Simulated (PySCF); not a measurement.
The calculation's input:

```
{"job": {"kind": "inter", "xc": "wB97M-D3(BJ)", "basis": "def2-TZVPD", "pairs": false}, "charge": 0, "multiplicity": 1, "parts": [{"atoms": "0-3", "charge": 0, "multiplicity": 1}, {"atoms": "4-6", "charge": 0, "multiplicity": 1}, {"atoms": "7-9", "charge": 0, "multiplicity": 1}]}
C      1.919324    -0.242653    -0.425080
S      1.662300    -0.517570     1.146471
H      2.278552     0.727312    -0.801838
H      1.732420    -1.031607    -1.165157
O      2.769276     2.468098     1.870342
H      3.541543     2.386474     2.436103
H      2.380227     1.573332     1.831805
O      3.040359     2.730973    -0.870545
H      3.008054     2.801354     0.102921
H      2.794478     3.595600    -1.205137
```

Run with:

```sh
OMP_NUM_THREADS=1 python cluster_run.py task.json out
```

Geometry: PBE0-D3(BJ)/def2-SVPD.

Method: wB97M-D3(BJ)/def2-TZVPD, SCF density, gas phase in PySCF 2.14.0.

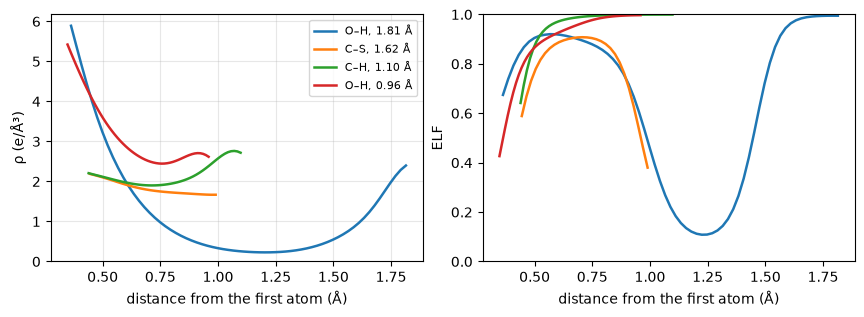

CH2S···H2O···H2O. Total electron density and ELF along straight lines between neighbouring atoms. The curves leave out the atomic cores.

Compare the contacts.

O5···H9 (1.81 Å): the density falls to about 0.23 e/Å³ on the way; the ELF dips to about 0.10 between them (a closed-shell contact with the geometry of a hydrogen bond).
C–S (1.62 Å): ρ at the midpoint is about 1.7 e/Å³; the ELF peaks at about 0.90 between the atoms; a covalent bond.
C–H (1.10 Å): ρ at the midpoint is about 2 e/Å³; the ELF climbs to about 1 towards the hydrogen, as it does in any bond to H; a covalent bond by its length.
O–H (0.96 Å): ρ at the midpoint is about 3.8 e/Å³; the ELF climbs to about 1 towards the hydrogen (an ordinary covalent bond to hydrogen).

The PySCF run behind this (10 atoms in its input) took 64 s (wall time) on one thread of Arm Neoverse V2, with a peak memory of 0.62 GiB. The host was shared with other jobs.
